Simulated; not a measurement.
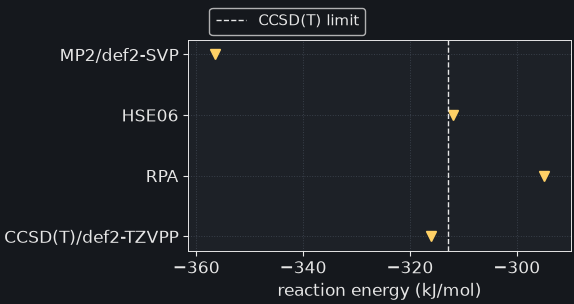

Electronic reaction energy of CH₃BClFO (BC(O)(F)Cl) + BrF (FBr) → BH₂Br (BBr) + CHClF₂O (OC(F)(F)Cl) (SMILES in brackets) at several levels (functionals in def2-TZVPP unless a basis is named), isolated molecules at PBE0-D4 triple-zeta geometries, minima by their frequencies, no zero-point or thermal terms. The line is frozen-core CCSD(T) at the basis limit (MP2 extrapolated from triple and quadruple zeta, plus CCSD(T) less MP2 in a smaller set). RPA holds a correlation term that converges slowly with the basis, so part of the distance to the limit is basis error. The distance of MP2/def2-SVP and CCSD(T)/def2-TZVPP to the limit includes basis error.

Q: Which level comes closest to the line (CCSD(T) limit), and which misses most?

A: Closest HSE06 (−312.0 kJ/mol), against −312.8 kJ/mol; farthest MP2/def2-SVP (−356.6 kJ/mol).

Q: What range do the values span, the line included?

A: From −356.6 kJ/mol (MP2/def2-SVP) to −294.8 kJ/mol (RPA).

Known limits of this run: no scalar relativity up to krypton; outer-core shells are correlated without core-valence functions, which makes the correlated values less sure.
